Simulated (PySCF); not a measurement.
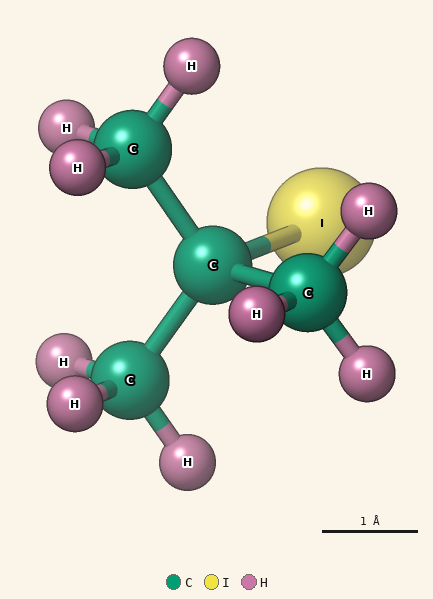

Figure 1. The starting structure (ball-and-stick view, seen at a tilt).

## C4H9I: geometry relaxation (part 1 of 3)

System: C4H9I (tert-butyl iodide).
Method: HF/3-21G, RHF (PySCF 2.14.0).

The geometry comes from this level: GFN2-xTB symmetrised.

**Input (input.py)**
```python
from pyscf import gto, symm
from pyscf.hessian import thermo
from pyscf.geomopt.geometric_solver import kernel as optimise

system = gto.M(
    atom='geometry.xyz',
    basis='3-21g',
    max_memory=1860,
    verbose=3,
)

hf = system.RHF()
hf.conv_tol = 1e-10
converged, mol_eq = optimise(hf, maxsteps=80)
print('converged:', converged)
print(mol_eq.tostring())

hf.reset(mol_eq)
system = mol_eq
hf.kernel()
energy = hf.e_tot
print('Final energy', energy)
hess = hf.Hessian().kernel()
modes = thermo.harmonic_analysis(system, hess)
thermo.dump_normal_mode(system, modes)
symm.geom.TOLERANCE = 1e-3  # for the symmetry number
th = thermo.thermo(hf, modes['freq_au'], 298.15, 101325)
thermo.dump_thermo(system, th)
```

**File geometry.xyz**
```
14
C4H9I
C     -1.880796    -0.935390     1.081572
C     -0.439730    -1.163935     0.660922
C      0.458852    -1.374811     1.865876
C     -0.328275    -2.317878    -0.319097
I      0.251760     0.665835    -0.378128
H     -1.963450    -0.087122     1.758289
H     -2.518160    -0.751875     0.218774
H     -2.251060    -1.821663     1.597692
H      0.402548    -0.531492     2.551427
H      1.496680    -1.505476     1.564545
H      0.142250    -2.271163     2.399985
H     -0.662921    -3.236013     0.164635
H      0.700255    -2.459266    -0.644950
H     -0.948228    -2.149656    -1.197560
```

Command:
```bash
OMP_NUM_THREADS=1 python input.py
```

**What the program printed**
```
#|     Arguments passed to driver run_optimizer():      |#
customengine              <pyscf.geomopt.geometric_solver.PySCFEngine object>
maxiter                   80
----------------------------------------------------------
Custom engine selected.
Bonds will be generated from interatomic distances less than 1.20 times sum of covalent radii
42 internal coordinates being used (instead of 42 Cartesians)
Internal coordinate system (atoms numbered from 1):
Distance 1-2
Distance 1-6
Distance 1-7
Distance 1-8
Distance 2-3
Distance 2-4
Distance 2-5
Distance 3-9
Distance 3-10
Distance 3-11
Distance 4-12
Distance 4-13
Distance 4-14
Angle 2-1-6
Angle 2-1-7
Angle 2-1-8
Angle 6-1-7
Angle 6-1-8
Angle 7-1-8
Angle 1-2-3
Angle 1-2-4
Angle 1-2-5
Angle 3-2-4
Angle 3-2-5
Angle 4-2-5
Angle 2-3-9
Angle 2-3-10
Angle 2-3-11
Angle 9-3-10
Angle 9-3-11
Angle 10-3-11
Angle 2-4-12
Angle 2-4-13
Angle 2-4-14
Angle 12-4-13
Angle 12-4-14
Angle 13-4-14
Dihedral 6-1-2-3
Dihedral 6-1-2-4
Dihedral 6-1-2-5
Dihedral 7-1-2-3
Dihedral 7-1-2-4
Dihedral 7-1-2-5
Dihedral 8-1-2-3
Dihedral 8-1-2-4
Dihedral 8-1-2-5
Dihedral 1-2-3-9
Dihedral 1-2-3-10
Dihedral 1-2-3-11
Dihedral 4-2-3-9
Dihedral 4-2-3-10
Dihedral 4-2-3-11
Dihedral 5-2-3-9
Dihedral 5-2-3-10
Dihedral 5-2-3-11
Dihedral 1-2-4-12
Dihedral 1-2-4-13
Dihedral 1-2-4-14
Dihedral 3-2-4-12
Dihedral 3-2-4-13
Dihedral 3-2-4-14
Dihedral 5-2-4-12
Dihedral 5-2-4-13
Dihedral 5-2-4-14
Translation-X 1-14
Translation-Y 1-14
Translation-Z 1-14
Rotation-A 1-14
Rotation-B 1-14
Rotation-C 1-14
<class 'geometric.internal.Distance'> : 13
<class 'geometric.internal.Angle'> : 24
<class 'geometric.internal.Dihedral'> : 27
<class 'geometric.internal.TranslationX'> : 1
<class 'geometric.internal.TranslationY'> : 1
<class 'geometric.internal.TranslationZ'> : 1
<class 'geometric.internal.RotationA'> : 1
<class 'geometric.internal.RotationB'> : 1
<class 'geometric.internal.RotationC'> : 1
> ===== Optimization Info: ====
> Job type: Energy minimization
> Maximum number of optimization cycles: 80
> Initial / maximum trust radius (Angstrom): 0.100 / 0.300
> Convergence Criteria:
> Will converge when all 5 criteria are reached:
>  |Delta-E| < 1.00e-06
>  RMS-Grad  < 3.00e-04
>  Max-Grad  < 4.50e-04
>  RMS-Disp  < 1.20e-03
>  Max-Disp  < 1.80e-03
> === End Optimization Info ===

Geometry optimization cycle 1
Cartesian coordinates (Angstrom)
 Atom        New coordinates             dX        dY        dZ
   C  -1.880796  -0.935390   1.081572    0.000000  0.000000  0.000000
   C  -0.439730  -1.163935   0.660922    0.000000  0.000000  0.000000
   C   0.458852  -1.374811   1.865876    0.000000  0.000000 -0.000000
   C  -0.328275  -2.317878  -0.319097    0.000000  0.000000  0.000000
   I   0.251760   0.665835  -0.378128    0.000000 -0.000000  0.000000
   H  -1.963450  -0.087122   1.758289    0.000000  0.000000  0.000000
   H  -2.518160  -0.751875   0.218774    0.000000  0.000000  0.000000
   H  -2.251060  -1.821663   1.597692    0.000000  0.000000  0.000000
   H   0.402548  -0.531492   2.551427    0.000000  0.000000  0.000000
   H   1.496680  -1.505476   1.564545    0.000000  0.000000  0.000000
   H   0.142250  -2.271163   2.399985    0.000000  0.000000 -0.000000
   H  -0.662921  -3.236013   0.164635    0.000000  0.000000  0.000000
   H   0.700255  -2.459266  -0.644950    0.000000  0.000000  0.000000
   H  -0.948228  -2.149656  -1.197560    0.000000  0.000000  0.000000

WARN: Mole.unit (angstrom) is changed to Bohr

converged SCF energy = -7043.16385567828
--------------- RHF_Scanner gradients ---------------
         x                y                z
0 C     0.0112807851    -0.0027157875    -0.0028675644
1 C    -0.0012706415    -0.0044868562     0.0024813777
2 C    -0.0079874579     0.0008470256    -0.0093208878
3 C    -0.0012182565     0.0085427611     0.0085002302
4 I    -0.0021378442    -0.0056074103     0.0031853564
5 H     0.0002373573     0.0033872119     0.0025789787
6 H    -0.0020091862     0.0006778804    -0.0036973235
7 H    -0.0015822863    -0.0011840090     0.0010851377
8 H    -0.0005560492     0.0035412126     0.0022986558
9 H     0.0040433216    -0.0003948821    -0.0018162571
10 H     0.0001206873    -0.0015057640     0.0016709672
11 H    -0.0004365125    -0.0022076808     0.0000454178
12 H     0.0040570583    -0.0000504680    -0.0009275535
13 H    -0.0025409754     0.0011567665    -0.0032165351
----------------------------------------------
cycle 1: E = -7043.16385568  dE = -7043.16  norm(grad) = 0.0252982
Step    0 : Gradient = 6.761e-03/1.230e-02 (rms/max) Energy = -7043.1638556783
Hessian Eigenvalues: 2.30000e-02 2.30000e-02 2.30000e-02 ... 3.50131e-01 3.50134e-01 3.50287e-01

Geometry optimization cycle 2
Cartesian coordinates (Angstrom)
 Atom        New coordinates             dX        dY        dZ
   C  -1.888707  -0.931812   1.082751   -0.007911  0.003578  0.001179
   C  -0.433583  -1.146828   0.651284    0.006147  0.017107 -0.009638
   C   0.465289  -1.373883   1.871883    0.006437  0.000928  0.006007
   C  -0.326802  -2.322615  -0.326224    0.001473 -0.004737 -0.007127
   I   0.270295   0.715246  -0.406156    0.018535  0.049411 -0.028028
   H  -1.982854  -0.095134   1.762149   -0.019404 -0.008012  0.003860
   H  -2.534080  -0.755616   0.232497   -0.015920 -0.003741  0.013723
   H  -2.234748  -1.826924   1.593939    0.016312 -0.005261 -0.003753
   H   0.412115  -0.544973   2.565117    0.009567 -0.013481  0.013690
   H   1.499096  -1.512883   1.584796    0.002416 -0.007407  0.020251
   H   0.130864  -2.271183   2.386927   -0.011386 -0.000020 -0.013058
   H  -0.665191  -3.224653   0.177865   -0.002270  0.011360  0.013230
   H   0.693116  -2.478214  -0.651949   -0.007139 -0.018948 -0.006999
   H  -0.945085  -2.170433  -1.200897    0.003143 -0.020777 -0.003337
converged SCF energy = -7043.16449965125
--------------- RHF_Scanner gradients ---------------
         x                y                z
0 C     0.0010189085    -0.0006617034    -0.0000959410
1 C    -0.0008852409    -0.0024843226     0.0014047107
2 C    -0.0009916591    -0.0003110210    -0.0008079279
3 C    -0.0002951663     0.0005403297     0.0011469313
4 I     0.0018533710     0.0049354895    -0.0028021054
5 H    -0.0007652184    -0.0002573004    -0.0001158594
6 H    -0.0004991646     0.0000709195     0.0006502176
7 H    -0.0007160012     0.0003246506     0.0001177089
8 H     0.0005710471    -0.0005095028     0.0003318446
9 H     0.0000194814    -0.0000216321     0.0008510980
10 H     0.0005880493     0.0000916491     0.0005537765
11 H     0.0001382845    -0.0004388269    -0.0006601186
12 H    -0.0004225286    -0.0005674947    -0.0004308262
13 H     0.0003858374    -0.0007112344    -0.0001435092
----------------------------------------------
cycle 2: E = -7043.16449965  dE = -0.000643973  norm(grad) = 0.00745333
Step    1 : Displace = 2.375e-02/5.975e-02 (rms/max) Trust = 1.000e-01 (=) Grad = 1.992e-03/5.970e-03 (rms/max) E (change) = -7043.1644996512 (-6.440e-04) Quality = 0.665
Hessian Eigenvalues: 2.30000e-02 2.30000e-02 2.30000e-02 ... 3.50131e-01 3.50133e-01 3.50259e-01

Geometry optimization cycle 3
Cartesian coordinates (Angstrom)
 Atom        New coordinates             dX        dY        dZ
   C  -1.888913  -0.930616   1.082342   -0.000206  0.001197 -0.000409
   C  -0.433856  -1.147374   0.651604   -0.000274 -0.000546  0.000320
   C   0.466096  -1.372860   1.871791    0.000807  0.001024 -0.000092
   C  -0.326330  -2.322039  -0.327288    0.000472  0.000576 -0.001065
   I   0.263082   0.695897  -0.395163   -0.007212 -0.019349  0.010993
   H  -1.979180  -0.093669   1.761399    0.003674  0.001466 -0.000750
   H  -2.531027  -0.754874   0.229963    0.003053  0.000742 -0.002535
   H  -2.231105  -1.827273   1.592787    0.003643 -0.000349 -0.001152
   H   0.410293  -0.542442   2.562486   -0.001822  0.002530 -0.002631
   H   1.498499  -1.511498   1.580868   -0.000597  0.001385 -0.003927
   H   0.128690  -2.270448   2.383781   -0.002173  0.000734 -0.003146
   H  -0.665358  -3.221583   0.180184   -0.000167  0.003069  0.002319
   H   0.694473  -2.474583  -0.650538    0.001357  0.003631  0.001412
   H  -0.945639  -2.166542  -1.200234   -0.000555  0.003892  0.000664
converged SCF energy = -7043.16465885021
--------------- RHF_Scanner gradients ---------------
         x                y                z
0 C    -0.0001137218     0.0008993683    -0.0003510449
1 C    -0.0005694909    -0.0015263012     0.0008677023
2 C     0.0005734519     0.0007633111    -0.0001449061
3 C     0.0003347594     0.0005079160    -0.0007411861
4 I    -0.0000237604    -0.0000502016     0.0000295041
5 H    -0.0002246497    -0.0002923404    -0.0002333494
6 H     0.0000159543    -0.0000048506     0.0004366873
7 H     0.0001926099     0.0000770455    -0.0001019077
8 H     0.0002137595    -0.0003721443    -0.0000826405
9 H    -0.0002776943     0.0000481430     0.0003586187
10 H    -0.0000495044     0.0001245704    -0.0001843742
11 H     0.0000275161     0.0002219097     0.0000436875
12 H    -0.0004011201    -0.0001345200    -0.0000717294
13 H     0.0003018905    -0.0002619058     0.0001749384
----------------------------------------------
cycle 3: E = -7043.16465885  dE = -0.000159199  norm(grad) = 0.00274224
Step    2 : Displace = 7.057e-03/2.339e-02 (rms/max) Trust = 1.000e-01 (=) Grad = 7.329e-04/1.846e-03 (rms/max) E (change) = -7043.1646588502 (-1.592e-04) Quality = 1.000
Hessian Eigenvalues: 2.30000e-02 2.30000e-02 2.30000e-02 ... 3.50131e-01 3.50133e-01 3.50259e-01

Geometry optimization cycle 4
Cartesian coordinates (Angstrom)
 Atom        New coordinates             dX        dY        dZ
   C  -1.888101  -0.931658   1.082514    0.000813 -0.001043  0.000172
   C  -0.433301  -1.145881   0.650754    0.000555  0.001494 -0.000850
   C   0.465055  -1.373549   1.871331   -0.001041 -0.000689 -0.000461
   C  -0.326738  -2.321999  -0.326029   -0.000409  0.000040  0.001260
   I   0.263449   0.696649  -0.395606    0.000366  0.000752 -0.000442
   H  -1.976770  -0.093998   1.761759    0.002410 -0.000330  0.000360
   H  -2.529203  -0.755863   0.228702    0.001824 -0.000989 -0.001260
   H  -2.230802  -1.828336   1.593129    0.000303 -0.001062  0.000342
   H   0.408182  -0.541898   2.561287   -0.002111  0.000544 -0.001200
   H   1.497545  -1.511968   1.578539   -0.000954 -0.000469 -0.002329
   H   0.127877  -2.271297   2.383744   -0.000814 -0.000849 -0.000037
   H  -0.665763  -3.221996   0.181192   -0.000405 -0.000413  0.001008
   H   0.695056  -2.473206  -0.648489    0.000583  0.001378  0.002048
   H  -0.946761  -2.164906  -1.198845   -0.001121  0.001636  0.001389
converged SCF energy = -7043.16466675766
--------------- RHF_Scanner gradients ---------------
         x                y                z
0 C     0.0001344753     0.0000614676    -0.0000738577
1 C    -0.0000913291    -0.0002741721     0.0001546546
2 C    -0.0000443120     0.0000965425    -0.0001368562
3 C     0.0000207522     0.0001673855     0.0000285517
4 I     0.0000306136     0.0000817676    -0.0000458385
5 H     0.0001172117     0.0000071455     0.0000238689
6 H     0.0000803827    -0.0000393327    -0.0000817079
7 H    -0.0000437830    -0.0000911810     0.0000560263
8 H    -0.0000994615     0.0000490925    -0.0000471744
9 H    -0.0000217660    -0.0000194865    -0.0001193214
10 H    -0.0000313724    -0.0000957558     0.0000604581
11 H    -0.0000344835    -0.0001007179     0.0000474177
12 H     0.0000477924     0.0000686303     0.0000867895
13 H    -0.0000647206     0.0000886147     0.0000469894
----------------------------------------------
cycle 4: E = -7043.16466676  dE = -7.90744e-06  norm(grad) = 0.000576149
Step    3 : Displace = 1.899e-03/2.561e-03 (rms/max) Trust = 1.414e-01 (+) Grad = 1.540e-04/3.278e-04 (rms/max) E (change) = -7043.1646667577 (-7.907e-06) Quality = 0.833
Hessian Eigenvalues: 2.29997e-02 2.30000e-02 2.30000e-02 ... 3.50133e-01 3.50258e-01 3.65007e-01

Geometry optimization cycle 5
Cartesian coordinates (Angstrom)
 Atom        New coordinates             dX        dY        dZ
   C  -1.888311  -0.931435   1.082488   -0.000210  0.000223 -0.000026
   C  -0.433069  -1.145239   0.650390    0.000233  0.000641 -0.000364
   C   0.465300  -1.373411   1.871459    0.000245  0.000138  0.000128
   C  -0.326649  -2.322041  -0.326314    0.000089 -0.000043 -0.000286
   I   0.263495   0.696764  -0.395680    0.000046  0.000115 -0.000074
   H  -1.977735  -0.093984   1.761911   -0.000965  0.000014  0.000152
   H  -2.530069  -0.755701   0.229141   -0.000867  0.000162  0.000439
   H  -2.230405  -1.828271   1.592937    0.000397  0.000065 -0.000192
   H   0.408824  -0.542180   2.561966    0.000641 -0.000281  0.000680
   H   1.497979  -1.512059   1.579412    0.000435 -0.000091  0.000873
   H   0.127716  -2.271118   2.383378   -0.000161  0.000179 -0.000366
   H  -0.665746  -3.221585   0.181364    0.000017  0.000412  0.000172
   H   0.694949  -2.473945  -0.649109   -0.000107 -0.000739 -0.000619
   H  -0.946554  -2.165701  -1.199362    0.000206 -0.000796 -0.000517
converged SCF energy = -7043.16466787255
--------------- RHF_Scanner gradients ---------------
         x                y                z
0 C     0.0000151410     0.0000422797    -0.0000238234
1 C    -0.0000263415    -0.0000769105     0.0000433922
2 C     0.0000148569     0.0000431144    -0.0000240463
3 C     0.0000162158     0.0000430498    -0.0000247023
4 I     0.0000039206     0.0000102107    -0.0000055172
5 H     0.0000128475     0.0000029156     0.0000174477
6 H    -0.0000002150    -0.0000132681    -0.0000181949
7 H    -0.0000152022    -0.0000124754     0.0000113975
8 H    -0.0000195211     0.0000084684     0.0000067830
9 H     0.0000073763    -0.0000144066    -0.0000168965
10 H     0.0000003411    -0.0000160264     0.0000166816
11 H    -0.0000045679    -0.0000224826     0.0000016270
12 H     0.0000164878    -0.0000006541     0.0000145428
13 H    -0.0000213394     0.0000061854     0.0000013090
----------------------------------------------
cycle 5: E = -7043.16466787  dE = -1.11489e-06  norm(grad) = 0.000145609
Step    4 : Displace = 7.177e-04/9.848e-04 (rms/max) Trust = 2.000e-01 (+) Grad = 3.892e-05/9.215e-05 (rms/max) E (change) = -7043.1646678725 (-1.115e-06) Quality = 1.131
Hessian Eigenvalues: 2.29982e-02 2.30000e-02 2.30000e-02 ... 3.50132e-01 3.50257e-01 3.53582e-01

Geometry optimization cycle 6
Cartesian coordinates (Angstrom)
 Atom        New coordinates             dX        dY        dZ
   C  -1.888260  -0.931453   1.082478    0.000051 -0.000018 -0.000010
   C  -0.432974  -1.144982   0.650243    0.000094  0.000257 -0.000147
   C   0.465264  -1.373410   1.871420   -0.000036  0.000001 -0.000038
   C  -0.326658  -2.322011  -0.326273   -0.000008  0.000031  0.000042
   I   0.263536   0.696878  -0.395749    0.000041  0.000114 -0.000069
   H  -1.977860  -0.094062   1.761926   -0.000125 -0.000078  0.000014
   H  -2.530155  -0.755708   0.229257   -0.000086 -0.000008  0.000116
   H  -2.230053  -1.828400   1.592850    0.000352 -0.000130 -0.000087
   H   0.408894  -0.542285   2.562038    0.000070 -0.000105  0.000072
   H   1.497971  -1.512089   1.579558   -0.000009 -0.000030  0.000145
   H   0.127459  -2.271125   2.383097   -0.000257 -0.000007 -0.000281
   H  -0.665803  -3.221345   0.181659   -0.000057  0.000239  0.000295
   H   0.694874  -2.474068  -0.649154   -0.000075 -0.000123 -0.000045
   H  -0.946510  -2.165844  -1.199368    0.000045 -0.000143 -0.000006
converged SCF energy = -7043.16466792184
--------------- RHF_Scanner gradients ---------------
         x                y                z
0 C    -0.0000061467     0.0000089969    -0.0000015022
1 C    -0.0000040530    -0.0000088040     0.0000050237
2 C     0.0000089671     0.0000060723     0.0000037004
3 C     0.0000035596     0.0000002186    -0.0000110610
4 I     0.0000009587     0.0000024466    -0.0000011740
5 H     0.0000005227    -0.0000032427    -0.0000012109
6 H     0.0000018636    -0.0000023535     0.0000023509
7 H     0.0000023351     0.0000000200    -0.0000004596
8 H    -0.0000009663    -0.0000032730    -0.0000014943
9 H    -0.0000037524    -0.0000011356     0.0000007660
10 H    -0.0000011884     0.0000006633    -0.0000018484
11 H     0.0000000132     0.0000019594     0.0000012631
12 H    -0.0000028509    -0.0000004478     0.0000021177
13 H     0.0000007381    -0.0000011205     0.0000035284
----------------------------------------------
cycle 6: E = -7043.16466792  dE = -4.92946e-08  norm(grad) = 2.47899e-05
```

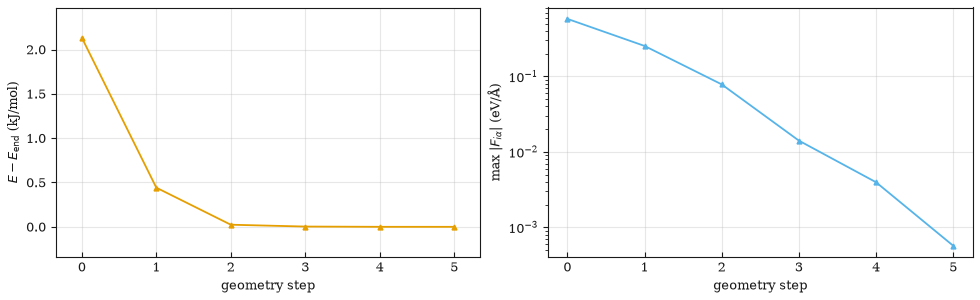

Figure 2. Progress of the relaxation, step by step (steps are counted from 0).

Cost: the PySCF run behind this (14 atoms in its input) took 86 s of wall time on one thread of Arm Neoverse V2. The host was shared, so the time is rough.
